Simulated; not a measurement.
CH4AlBr: several calculations on one system

Part 1: Relaxation

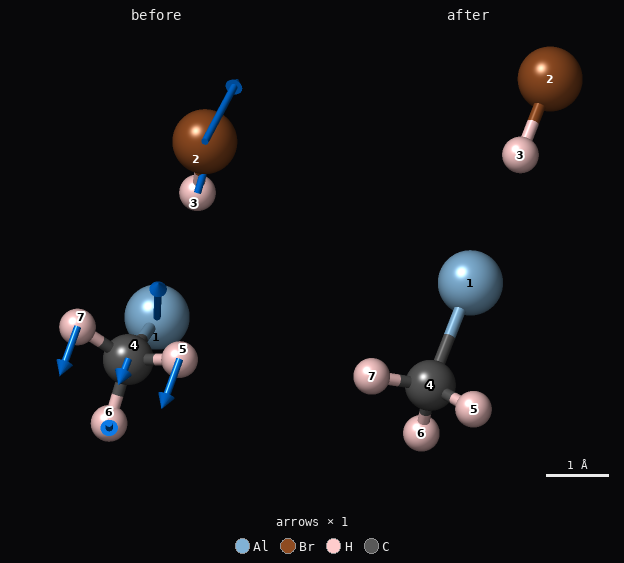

The structure of CH$_{4}$AlBr (started from a transition state, displaced along its imaginary mode) before (left) and after (right) a relaxation, at one scale. The blue arrows give the displacements, at their true length.

Style: ball-and-stick. Shown from a free direction.

These are results of RKS PBE0-D4/def2-TZVP, not measurements.

Input
```yaml
crystal:
  periodic: [false, false, false]
  atoms:
    - {symbol: Al, position_ang: [-1.178785, -0.620995, 0.329100]}
    - {symbol: Br, position_ang: [0.655565, -1.970564, -1.873619]}
    - {symbol: H, position_ang: [-0.449868, -1.996038, -1.140556]}
    - {symbol: C, position_ang: [0.072293, 0.907592, 0.610724]}
    - {symbol: H, position_ang: [1.061595, 0.607174, 0.972234]}
    - {symbol: H, position_ang: [-0.380515, 1.545951, 1.383121]}
    - {symbol: H, position_ang: [0.219913, 1.526879, -0.281004]}
basis:
  gaussian: {orbitals: def2-TZVP}
hamiltonian: {xc: pbe0, dispersion: d4}
relax: {f_tol: 0.005, max_steps: 200}
```

What changed between the two?

The atom that moves furthest after the best rigid fit is Br2 (1.92 Å). Largest moves by element: Br 1.92 Å, Al 1.31 Å, H 0.90 Å, C 0.49 Å. Near-neighbour distances that change, for instance: Al1–Br2 3.168 → 3.932 Å, Al1–H3 2.141 → 2.467 Å, Br2–H3 1.327 → 1.464 Å, Al1–C4 1.995 → 1.975 Å. Bond angles that change, for instance: Al1–C4–H6 106.6° → 111.6°, Al1–C4–H5 113.8° → 111.6°. The energy falls by 0.377 eV in 23 accepted moves (26 points after the start). The largest force component goes from 3.6 to 0.0018 eV/Å. The line search rejected the trial steps at points 13, 17, 20 of the run, counted from 0. The forces were under the threshold at step 19 (counted from 0), but the run went on from there.

Part 2: Relaxation

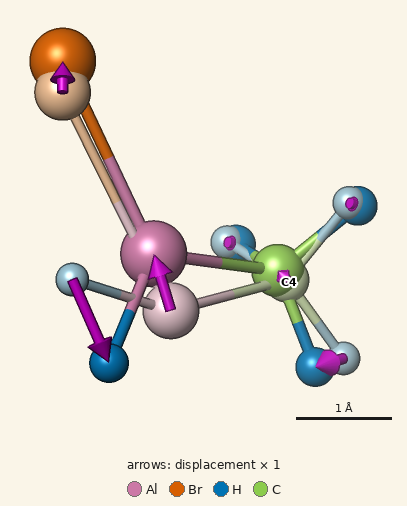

A relaxation of CH4AlBr (started from a transition state, displaced along its imaginary mode). The starting structure is drawn faded, the final one solid; purple arrows show the displacements, at their true length. The two geometries are superimposed by the best rigid fit.

The picture is a ball-and-stick view, seen from a free direction.

The calculation used RKS PBE0-D4/def2-TZVP. Set-up: force threshold 0.005 eV/Å; at most 200 steps.

Atoms of which element are displaced furthest, and by how much?

Hydrogen: up to 0.97 Å, against 0.63 Å for aluminium.

Describe the change and its energy.

The largest move after the best rigid fit is that of an H atom, 0.97 Å. By element the largest moves are H 0.97 Å, Al 0.63 Å, Br 0.36 Å, C 0.15 Å. Some distances before and after: Br–H 2.071 → 3.282 Å, Al–Br 2.605 → 2.266 Å, Al–H 1.530 → 1.579 Å, Al–C 1.961 → 1.939 Å. Bond angles that change, for instance: Br–Al–H 52.7° → 116.1°, H–Al–C 157.5° → 126.0°, Br–Al–C 104.8° → 118.0°. Over 11 geometry steps the energy falls by 227.8 kJ/mol. Largest force component: 1.6 eV/Å at the start, 0.0012 eV/Å at the end.

Part 3: Reaction

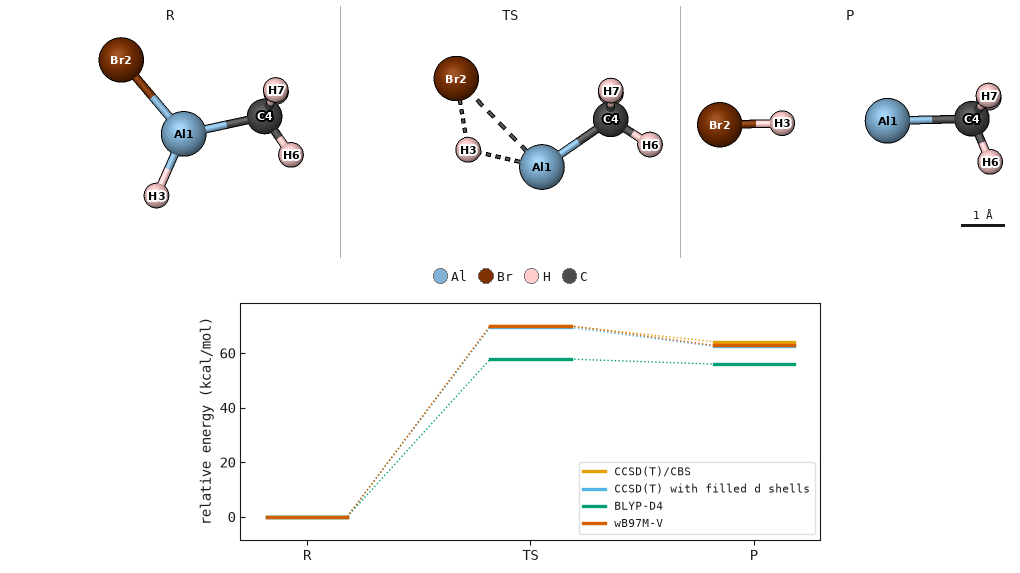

A reaction step of CH4AlBr, with its energy diagram. The picture is a ball-and-stick view, seen face on. Dashed sticks mark bonds that form or break.

Stationary points at PBE0-D4/def2-TZVP, single-point energies with CCSD(T)/CBS, CCSD(T) with filled d shells, BLYP-D4, wB97M-V (def2-TZVPP where no basis is named). The energies are electronic, without zero-point or thermal terms, and both ends are the minima reached downhill from the saddle, with any fragments still in contact. CCSD(T)/CBS stands for a frozen core with filled d shells: MP2 correlation extrapolated from def2-TZVPP and def2-QZVPP, CCSD(T) minus MP2 from the smaller set.

**What happens, and what does it cost?**

Counted by bonded pieces, R holds CH₄AlBr and P holds CH₃Al + HBr. From R over the saddle to P, a bond forms: Br–H (3.28 → 1.69 → 1.46 Å). Bonds break: Al–Br (2.27 → 2.88 → 3.93 Å), Al–H (1.58 → 1.77 → 2.47 Å). The saddle has one imaginary mode, 426i cm⁻¹. With CCSD(T)/CBS the barrier is 69.8 kcal/mol from R and 5.6 kcal/mol from P, and P lies 64.2 kcal/mol above R.

```csv
level,barrier from R (kcal/mol),barrier from P (kcal/mol),P less R (kcal/mol)
CCSD(T)/CBS,69.8,5.6,64.2
CCSD(T) with filled d shells,69.4,6.9,62.5
BLYP-D4,57.8,1.8,56.0
wB97M-V,70.0,7.2,62.8
```

Against CCSD(T)/CBS, wB97M-V comes closest on the barrier from R (+0.3 kcal/mol) and BLYP-D4 misses most (−12.0 kcal/mol). At 2 of the 3 structures the mean-field solution behind CCSD(T) with filled d shells isn't stable (a lower one of broken symmetry exists), so those energies are less reliable.

Cost: 14 of the runs behind this (inputs of 7 atoms) took 1.3 to 68 s of wall time each (median 11 s), on 2 threads (processor not recorded). Of these: BLYP-D4/def2-TZVPP (3 runs), 1.3 to 1.6 s each; wB97M-V/def2-TZVPP (3 runs), 5.5 to 6 s each; PBE0-D4/def2-TZVP (2 runs), 24 to 50 s each; PBE0-D4/def2-TZVP vibrational analysis (3 runs), 66 to 68 s each. The times give a sense of scale, and aren't a controlled comparison. The program was a development build.
